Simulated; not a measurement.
# Geometry relaxation, with input and output: Cd4TeSe3

The run: geometry relaxation of Cd4TeSe3 (I-42m, 8 atoms in the cell). Method and program: DFT PBE, scalar-relativistic, plane waves, PAW, no spin polarisation.

The structure was made by a generator, so it may or may not be a known phase. Figures and captions count atoms from 1; the log counts them from 0 in places.

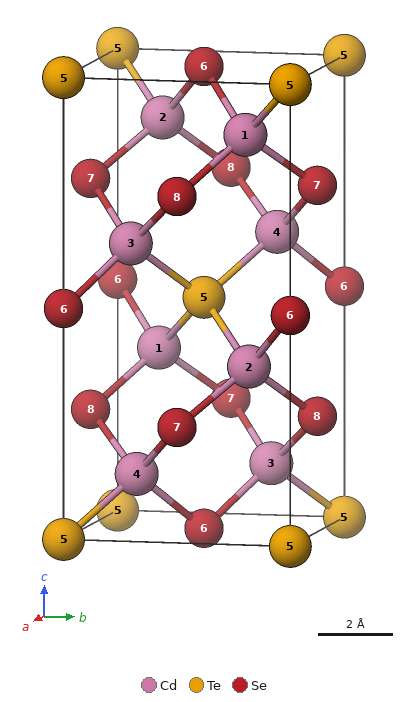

Fig. 1: The structure as given in the input (ball-and-stick view of the cell 2 times as large as that of the calculation, set on its symmetry axes, seen slightly off an axis; atoms are numbered from 1 in the order of the input). An atom can appear more than once, as a periodic image. Near neighbours in the periodic cell (some may lie outside the picture): Cd has 3 Se at 2.69 to 2.70 Å and 1 Te at 2.84 Å; Te has 4 Cd at 2.84 Å; Se has 4 Cd at 2.69 to 2.70 Å.

**The input**
```yaml
crystal:
  lattice:
    - [-3.1518239, 3.1518239, 6.2949839]
    - [3.1518239, -3.1518239, 6.2949839]
    - [3.1518239, 3.1518239, -6.2949839]
  atoms:
    - { symbol: Cd, position: [0.610274, 0.610274, 0.479133] }
    - { symbol: Cd, position: [0.131141, 0.131141, 0.520867] }
    - { symbol: Cd, position: [0.868859, 0.389726, 0.0] }
    - { symbol: Cd, position: [0.389726, 0.868859, 0.0] }
    - { symbol: Te, position: [0.0, 0.0, 0.0] }
    - { symbol: Se, position: [0.5, 0.5, 0.0] }
    - { symbol: Se, position: [0.75, 0.25, 0.5] }
    - { symbol: Se, position: [0.25, 0.75, 0.5] }
basis:
  ecutwfc: 420
kpoints:
  mp_grid: { grid: [8, 8, 8] }
hamiltonian:
  xc: pbe
scf:
  occupations: { method: fixed }
output:
  forces: true
  stress: true
  eigenvalues: true
relax:
  adjacent_minimum: "off"
  f_tol: 0.001
  max_steps: 60
  cell: { stress_tol: 0.01 }
```

Hardware: 4 threads of Arm Neoverse V2, 24 GiB of memory available, shared host.

Command:
```bash
dft run input.yaml --threads 4 --pin off --max-ram 8192MiB --backend cpu --events-out ev --progress --plain --runs-dir out
```

**What the program printed**
```
Engine: dft, aarch64-unknown-linux-gnu
Pseudopotentials: kind: paw
Pseudopotential: Cd, paw, valence charge 20, recommended cutoff 420 eV (normal), Cd.paw
Pseudopotential: Te, paw, valence charge 16, recommended cutoff 420 eV (normal), Te.paw
Pseudopotential: Se, paw, valence charge 16, recommended cutoff 420 eV (normal), Se.paw
Functional definition: PBE
  parameter kappa = 0.804
  parameter beta = 0.06672455060314922
  exchange = pbe_x(kappa = kappa, mu = beta*pi^2/3)
  correlation = pbe_c(beta = beta)
Crystal: 8 atoms, lattice volume = 250.137 Å³
Basis set: ecut = 420 eV, 4909 PW (Γ), exchange–correlation on 108×108×108 points (8 copies of the dense FFT grid, shifted against one another)
Bands: 87, of which v1, the nominal top of the filled ones, is band 72 counted from 1 (71 counted from 0)
Symmetry: 8 space group operations
Space group: I-42m (ITA 121), of the structure as read, at distance tolerance 6.3e-5 Å
k-points: 59 of 512 (time reversal used)
Non-local potential: Cd, projectors of the file, l = 0: 3, l = 1: 2, l = 2: 2, l = 3: 1
Non-local potential: Te, projectors of the file, l = 0: 2, l = 1: 2, l = 2: 2, l = 3: 2
Non-local potential: Se, projectors of the file, l = 0: 2, l = 1: 2, l = 2: 3, l = 3: 1
PAW form: soft (Blöchl's): semilocal exchange-correlation on the pseudo side does not see the compensation charge
PAW one-centre angular grid: Cd, 590 points (default); XC on 64 Gauss nodes
PAW one-centre angular grid: Te, 590 points (default); XC on 64 Gauss nodes
PAW one-centre angular grid: Se, 590 points (default); XC on 64 Gauss nodes
Initial density: superposition of atomic densities (neutral atoms: chi_scale 0, normalization atom), corrected by the library's trained network
Initial wavefunctions: pseudopotential atomic-orbital guess
Functional: x = pbe(κ = 0.804, μ = 0.2195149727645171), c = pbe(β = 0.06672455060314922)
SCF iter   1: F=—  HF=-56409.669255 eV  |F-HF|=—  |Δ(HF+E_count)|=         —  Δρ=1.24e-3  dr2=8.66e-3  ethr=1.77e-3  ⟨swp⟩=4.9  Hψ=15353  notcnv=0  defer=715
preconditioner: auto → Resta (q_TF=auto, 2.488 Å⁻¹)  ε∞=4.0  [insulator: Δε(μ)=0.453 eV  Ē_g=11.540 eV  n_scr=68 (ndim 8)  ℏωp=19.9 eV  f_vac=0.215  ε∞_Penn≈4.0]
SCF iter   2: F=—  HF=-56409.669625 eV  |F-HF|=—  |Δ(HF+E_count)|=   3.70e-4  Δρ=6.06e-4  dr2=1.92e-3  ethr=6.02e-6  ⟨swp⟩=2.5  Hψ=8241  notcnv=0  defer=767
SCF iter   3: F=—  HF=-56409.669688 eV  |F-HF|=—  |Δ(HF+E_count)|=   6.35e-5  Δρ=2.14e-4  dr2=1.76e-4  ethr=1.33e-6  ⟨swp⟩=2.0  Hψ=6679  notcnv=0  defer=767
SCF iter   4: F=—  HF=-56409.669808 eV  |F-HF|=—  |Δ(HF+E_count)|=   1.20e-4  Δρ=1.00e-4  dr2=4.22e-5  ethr=1.22e-7  ⟨swp⟩=2.0  Hψ=6733  notcnv=0  defer=714
SCF iter   5: F=—  HF=-56409.669974 eV  |F-HF|=—  |Δ(HF+E_count)|=   1.65e-4  Δρ=2.90e-5  dr2=2.60e-6  ethr=2.93e-8  ⟨swp⟩=2.0  Hψ=6733  notcnv=0  defer=641
SCF iter   6: F=—  HF=-56409.669978 eV  |F-HF|=—  |Δ(HF+E_count)|=   4.73e-6  Δρ=1.02e-5  dr2=2.70e-7  ethr=1.81e-9  ⟨swp⟩=2.0  Hψ=6715  notcnv=0  defer=667
SCF iter   7: F=-56409.669979 eV  HF=-56409.669979 eV  |F-HF|=1.14e-8  |Δ(HF+E_count)|=   6.61e-7  Δρ=2.94e-6  dr2=2.33e-8  ethr=6.94e-11  ⟨swp⟩=12.7  Hψ=28738  notcnv=0
SCF 1 converged in 7 iterations: F = -56409.669979 eV  dr2 = 2.33e-8
  greatest PAW one-centre occupation: 1.000 electrons in one spin orbital (limit 2), on the Cd atom at site 3 (counted from 0), in its partial waves of l = 0
relax step   1: F+E_penalty+E_count = -56409.66997901 eV  Δ(F+E_penalty+E_count) = +0.000e0 eV  max|allowed force component| = 3.823e-4 eV/Å  Δτ_max = 0.0000 Å  P = -0.000 GPa  Ω = 250.137 Å³  (7 SCF iters, dr2 threshold 1.00e-7 eV, accepted)
Initial density: handed on by an earlier stage of this run
Initial wavefunctions: pseudopotential atomic-orbital guess (no wavefunctions were taken with the density)
iter 1 solved again at ethr=6.80e-8 eV; its pass at ethr=3.10e-3 eV (dr2=9.79e-5 eV) is discarded
SCF iter   1: F=—  HF=-56409.669880 eV  |F-HF|=—  |Δ(HF+E_count)|=         —  Δρ=2.88e-6  dr2=2.33e-8  ethr=6.80e-8  ⟨swp⟩=4.0  Hψ=28000  notcnv=0  defer=767
eigensolver tolerance schedule: the retry pair's looser diagonalisation over-reported the residual by 4205.30 of it (diagonalisation noise at 0.10 of the residual, at the tolerance the schedule requests for it); recorded, not acted on — ethr = c·dr2/N_el stays at c = 1.0e-1
preconditioner: auto → Resta (q_TF=auto, 2.488 Å⁻¹)  ε∞=4.0  [insulator: Δε(μ)=0.471 eV  Ē_g=11.532 eV  n_scr=68 (ndim 8)  ℏωp=19.9 eV  f_vac=0.214  ε∞_Penn≈4.0]
SCF iter   2: F=—  HF=-56409.669979 eV  |F-HF|=—  |Δ(HF+E_count)|=   9.86e-5  Δρ=1.43e-6  dr2=7.17e-9  ethr=1.62e-11  ⟨swp⟩=3.1  Hψ=10828  notcnv=0  defer=727
SCF iter   3: F=—  HF=-56409.669979 eV  |F-HF|=—  |Δ(HF+E_count)|=   1.28e-8  Δρ=8.23e-7  dr2=3.04e-9  ethr=4.98e-12  ⟨swp⟩=2.0  Hψ=5469  notcnv=0  defer=727
SCF iter   4: F=—  HF=-56409.669979 eV  |F-HF|=—  |Δ(HF+E_count)|=   9.78e-9  Δρ=2.34e-7  dr2=2.64e-10  ethr=2.11e-12  ⟨swp⟩=2.0  Hψ=6715  notcnv=0  defer=727
SCF iter   5: F=—  HF=-56409.669979 eV  |F-HF|=—  |Δ(HF+E_count)|=  4.51e-10  Δρ=9.79e-8  dr2=3.43e-11  ethr=1.00e-12  ⟨swp⟩=2.0  Hψ=5261  notcnv=0  defer=727
SCF iter   6: F=-56409.669979 eV  HF=-56409.669979 eV  |F-HF|=2.18e-11  |Δ(HF+E_count)|=  3.64e-11  Δρ=1.99e-8  dr2=1.38e-12  ethr=1.00e-12  ⟨swp⟩=12.8  Hψ=32641  notcnv=0
SCF 2 converged in 6 iterations: F = -56409.669979 eV  dr2 = 1.38e-12
  greatest PAW one-centre occupation: 1.000 electrons in one spin orbital (limit 2), on the Cd atom at site 1 (counted from 0), in its partial waves of l = 0
relax step   2: F+E_penalty+E_count = -56409.66997903 eV  Δ(F+E_penalty+E_count) = -2.013e-8 eV  max|allowed force component| = 3.770e-4 eV/Å  Δτ_max = 0.0000 Å  P = -0.000 GPa  Ω = 250.137 Å³  stress off target by 2.57e-3 GPa  SCF on the basis re-selected at this cell (its energy is not comparable with the rows above)  (6 SCF iters)
```

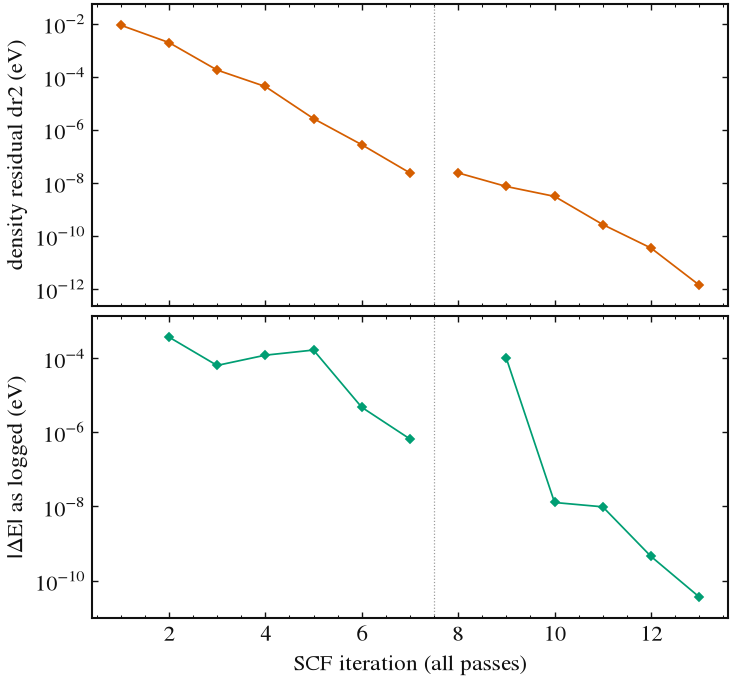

Fig. 2: Convergence of the self-consistent field: density residual dr2 and size of the energy change against the SCF iteration. The dotted lines part the SCF passes of the relaxation: geometry steps, rejected trials and re-solves on a re-selected basis. The passes take 7 and 6 iterations.

```
basis re-selected at this cell: Δ(F+E_penalty+E_count) = -2.013e-8 eV, ΔP = +0.000 GPa vs the last step (what re-selecting the basis moved, of the pressure what is left beyond the Pulay correction that the steps carried, after the strain that the cell walked since its last selection, with what the two solves' SCF thresholds leave and, on support functions, any second-order correction that the steps lacked; it is no measure of the basis error at this ecutwfc). This SCF's stress stands 2.57e-3 GPa from its target on what of the cell is left free (relax.cell.stress_tol is 1.00e-2 GPa) and its largest allowed force component is 3.77e-4 eV/Å (relax.f_tol is 1.00e-3 eV/Å): within both
SCF converged after 6 iterations
Free energy (F): -56409.669979 eV
Harris-Foulkes:  -56409.669979 eV  (|F-HF|=2.18e-11)
Internal energy: -56409.669979 eV  (E = F + TS)
E sigma→0 (E₀):  -56409.669979 eV
Fermi energy:    6.714971 eV
--- Per-component energies (eV) ---
  E_band       = -3553.137978
  E_kinetic    = 2552.737075
  E_local      = -25129.124135  (includes V_loc(G=0)·N_el)
  E_nonlocal   = -1963.033623
  E_hartree    = 12077.483075
  E_xc         = -1141.949437
  E_vxc        = -1282.521571  (∫ρ·V_xc dr)
  E_paw        = -26730.862075  (= ΣΔE_a)
  E_vpaw       = -1886.159981  (= ΣTr[D̂ρ^β])
  E_aug_tail   = -0.001925  (compensation charges beyond the density's cutoff)
  E_ewald      = -16074.918933
  E_smearing   = -0.000000  (= −TS)
  E_closure    = -0.000000  (closes the sum)
  Σ components = -56409.669979   (vs F -56409.669979, Δ=0.00e0)
--- Forces (eV/Å), atoms counted from 1 ---
  atom   1  Cd    -0.00000181    -0.00000181     0.00037704
  atom   2  Cd     0.00000181     0.00000181     0.00037704
  atom   3  Cd     0.00000181    -0.00000181    -0.00037704
  atom   4  Cd    -0.00000181     0.00000181    -0.00037704
  atom   5  Te    -0.00000000     0.00000000     0.00000000
  atom   6  Se    -0.00000000     0.00000000    -0.00000000
  atom   7  Se    -0.00000000     0.00000000    -0.00000000
  atom   8  Se    -0.00000000    -0.00000000    -0.00000000
  max |Σ_I F_I| component: 2.41e-17 eV/Å
--- Stress (GPa, compression-positive) ---
        0.001042       0.000000       0.000000
        0.000000       0.001042       0.000000
        0.000000       0.000000      -0.002568
  P = ⅓ Tr σ = -0.0002 GPa (-0.002 kbar)
--- Band table (eV; the first three rows and the last of 59) ---
  k-point 0: bands = ["-94.9550", "-94.9550", "-94.9550", "-94.9550", "-56.0348", "-56.0348", "-56.0348", "-56.0348", "-56.0166", "-56.0165", "-56.0165", "-56.0165", "-56.0142", "-56.0141", "-56.0141", "-56.0141", "-39.9537", "-39.9537", "-39.9510", "-39.9510", "-39.9507", "-39.9484", "-39.9484", "-39.9451", "-39.9451", "-39.9451", "-39.9451", "-39.9399", "-39.9398", "-39.9325", "-39.9301", "-28.9125", "-28.9125", "-28.9115", "-28.9059", "-28.9045", "-5.5617", "-5.2520", "-5.2327", "-3.5866", "-1.1473", "-1.1471", "-1.1471", "-1.0315", "-1.0003", "-1.0003", "-0.9792", "-0.9779", "-0.9493", "-0.9493", "-0.8851", "-0.8851", "-0.8600", "-0.8592", "-0.8532", "-0.8532", "-0.8168", "-0.5305", "-0.4732", "-0.3641", "2.8172", "2.9299", "2.9299", "4.6164", "4.6164", "4.6940", "4.7495", "5.0518", "5.0518", "6.7122", "6.7122", "6.7150", "7.1861", "9.8174", "10.0901", "11.2718", "11.2718", "11.6751", "11.8049", "12.3005", "12.3005", "12.3468", "12.7903", "12.8679", "13.9854", "13.9854", "15.4798"]
  k-point 1: bands = ["-94.9550", "-94.9550", "-94.9550", "-94.9550", "-56.0348", "-56.0348", "-56.0348", "-56.0348", "-56.0166", "-56.0165", "-56.0165", "-56.0165", "-56.0142", "-56.0141", "-56.0141", "-56.0141", "-39.9537", "-39.9537", "-39.9510", "-39.9510", "-39.9507", "-39.9484", "-39.9484", "-39.9451", "-39.9451", "-39.9451", "-39.9451", "-39.9399", "-39.9398", "-39.9325", "-39.9301", "-28.9124", "-28.9124", "-28.9115", "-28.9059", "-28.9044", "-5.5387", "-5.2568", "-5.2467", "-3.5888", "-1.1398", "-1.1354", "-1.1202", "-1.0400", "-1.0145", "-1.0070", "-0.9915", "-0.9861", "-0.9570", "-0.9381", "-0.8845", "-0.8834", "-0.8620", "-0.8584", "-0.8511", "-0.8507", "-0.8226", "-0.5113", "-0.4964", "-0.3918", "2.8329", "2.9259", "2.9447", "4.4629", "4.5387", "4.7732", "5.0165", "5.1428", "5.2063", "5.8268", "6.5539", "6.6778", "8.0003", "10.0018", "10.4902", "10.8759", "11.0346", "11.7657", "11.8447", "12.1062", "12.3857", "12.5518", "12.8094", "12.8867", "14.5249", "14.5555", "15.1531"]
  k-point 2: bands = ["-94.9550", "-94.9550", "-94.9550", "-94.9550", "-56.0348", "-56.0348", "-56.0348", "-56.0348", "-56.0166", "-56.0165", "-56.0165", "-56.0165", "-56.0142", "-56.0141", "-56.0141", "-56.0141", "-39.9537", "-39.9537", "-39.9510", "-39.9510", "-39.9507", "-39.9484", "-39.9484", "-39.9451", "-39.9451", "-39.9451", "-39.9451", "-39.9399", "-39.9399", "-39.9325", "-39.9301", "-28.9124", "-28.9124", "-28.9115", "-28.9059", "-28.9044", "-5.4799", "-5.2802", "-5.2721", "-3.5931", "-1.1193", "-1.1083", "-1.0584", "-1.0433", "-1.0346", "-1.0311", "-1.0150", "-1.0146", "-0.9797", "-0.9080", "-0.8740", "-0.8714", "-0.8662", "-0.8520", "-0.8478", "-0.8452", "-0.8364", "-0.5459", "-0.5149", "-0.4277", "2.7730", "2.8716", "2.9174", "4.3779", "4.7700", "4.7786", "4.9893", "5.2758", "5.5600", "5.6060", "6.1309", "6.5687", "8.8685", "10.0789", "10.1477", "10.4351", "11.5171", "11.7841", "11.9589", "12.0995", "12.6216", "12.8535", "13.1540", "13.2296", "14.2760", "14.3480", "14.7153"]
  k-point 58: bands = ["-94.9550", "-94.9550", "-94.9550", "-94.9550", "-56.0349", "-56.0348", "-56.0348", "-56.0348", "-56.0166", "-56.0166", "-56.0165", "-56.0165", "-56.0142", "-56.0141", "-56.0141", "-56.0141", "-39.9537", "-39.9537", "-39.9510", "-39.9510", "-39.9507", "-39.9484", "-39.9484", "-39.9451", "-39.9451", "-39.9451", "-39.9451", "-39.9399", "-39.9398", "-39.9325", "-39.9301", "-28.9125", "-28.9125", "-28.9115", "-28.9059", "-28.9045", "-5.4300", "-5.3705", "-5.2324", "-3.5936", "-1.0634", "-1.0634", "-1.0488", "-1.0488", "-1.0153", "-0.9909", "-0.9819", "-0.9819", "-0.9580", "-0.9479", "-0.9479", "-0.9313", "-0.8677", "-0.8431", "-0.8398", "-0.8329", "-0.8163", "-0.8163", "-0.5512", "-0.4849", "2.8183", "2.8183", "4.0678", "4.3177", "4.9554", "5.0024", "5.0024", "5.1585", "5.5924", "5.5924", "5.9754", "5.9754", "9.5358", "9.7451", "9.8455", "10.0438", "10.1158", "10.1158", "10.6307", "10.7256", "13.7639", "13.7639", "13.9799", "13.9799", "14.1726", "14.2688", "15.3285"]
--- Relaxed structure (1 steps of the walk, 1 accepted, 1 SCFs on fresh bases) ---
  F+E_penalty+E_count = -56409.66997903 eV   max|allowed force component| = 3.770e-4 eV/Å   (the final SCF, on the basis selected at the relaxed cell)
  cell:  # Å, volume = 250.1373 Å³
    - [-3.1518239, 3.1518239, 6.2949839]
    - [3.1518239, -3.1518239, 6.2949839]
    - [3.1518239, 3.1518239, -6.2949839]
  atoms:
    - { symbol: Cd, position: [0.610274, 0.610274, 0.47913300000000003] }
    - { symbol: Cd, position: [0.131141, 0.131141, 0.520867] }
    - { symbol: Cd, position: [0.868859, 0.389726, 0.0] }
    - { symbol: Cd, position: [0.389726, 0.868859, 0.0] }
    - { symbol: Te, position: [0.0, 0.0, 0.0] }
    - { symbol: Se, position: [0.5, 0.5, 0.0] }
    - { symbol: Se, position: [0.75, 0.25, 0.5] }
    - { symbol: Se, position: [0.25, 0.75, 0.5] }
```

**Trajectory as extended XYZ (Å, eV, eV/Å), 2 frames, from step=1 to step=2**
```
8
Lattice="-3.1518 3.1518 6.2950 3.1518 -3.1518 6.2950 3.1518 3.1518 -6.2950" Properties=species:S:1:pos:R:3:forces:R:3 step=1 energy=-56409.66998 pressure_GPa=-0.00
Cd    1.5101    1.5101    4.6672    0.0000   0.0000   0.0004
Cd    1.6417    1.6417   -1.6278    0.0000   0.0000   0.0004
Cd   -1.5101    1.5101    7.9228    0.0000   0.0000  -0.0004
Cd    1.5101   -1.5101    7.9228    0.0000   0.0000  -0.0004
Te    0.0000    0.0000    0.0000    0.0000   0.0000   0.0000
Se    0.0000    0.0000    6.2950    0.0000   0.0000   0.0000
Se    0.0000    3.1518    3.1475    0.0000   0.0000   0.0000
Se    3.1518    0.0000    3.1475    0.0000   0.0000   0.0000
8
Lattice="-3.1518 3.1518 6.2950 3.1518 -3.1518 6.2950 3.1518 3.1518 -6.2950" Properties=species:S:1:pos:R:3:forces:R:3 step=2 energy=-56409.66998 pressure_GPa=-0.00
Cd    1.5101    1.5101    4.6672    0.0000   0.0000   0.0004
Cd    1.6417    1.6417   -1.6278    0.0000   0.0000   0.0004
Cd   -1.5101    1.5101    7.9228    0.0000   0.0000  -0.0004
Cd    1.5101   -1.5101    7.9228    0.0000   0.0000  -0.0004
Te    0.0000    0.0000    0.0000    0.0000   0.0000   0.0000
Se    0.0000    0.0000    6.2950    0.0000   0.0000   0.0000
Se    0.0000    3.1518    3.1475    0.0000   0.0000   0.0000
Se    3.1518    0.0000    3.1475    0.0000   0.0000   0.0000
```

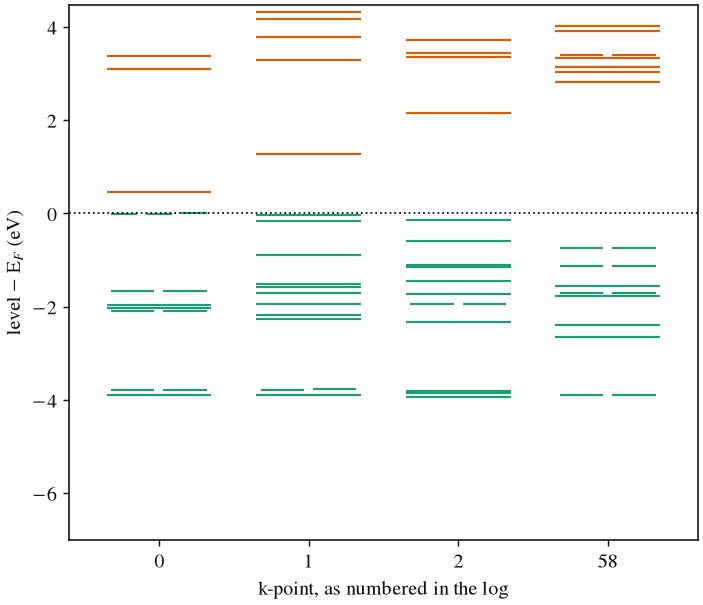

Fig. 3: Kohn–Sham levels near the Fermi level (dotted) at the few k-points that the log prints; levels within 0.02 eV of each other stand side by side. Among these points the highest filled and lowest empty levels are 0.47 eV apart, which is the gap on the mesh.

**Results in brief**

```tsv
quantity	value
outcome	converged
space group (tolerance 0.01 Å)	I-42m (121)
electrons treated	144
free energy	−56409.6700 eV
Fermi energy	6.715 eV
gap on the k-point mesh	0.47 eV
pressure	0.00 GPa
final volume	250.14 Å³
largest force (length of the vector) at the end	under 0.001 eV/Å
final cell	a = 7.713 Å, b = 7.713 Å, c = 7.713 Å, α = 131.76°, β = 131.76°, γ = 70.60°
wall time	83 s (CPU time 5.5 min)
peak memory	1.4 GiB
```
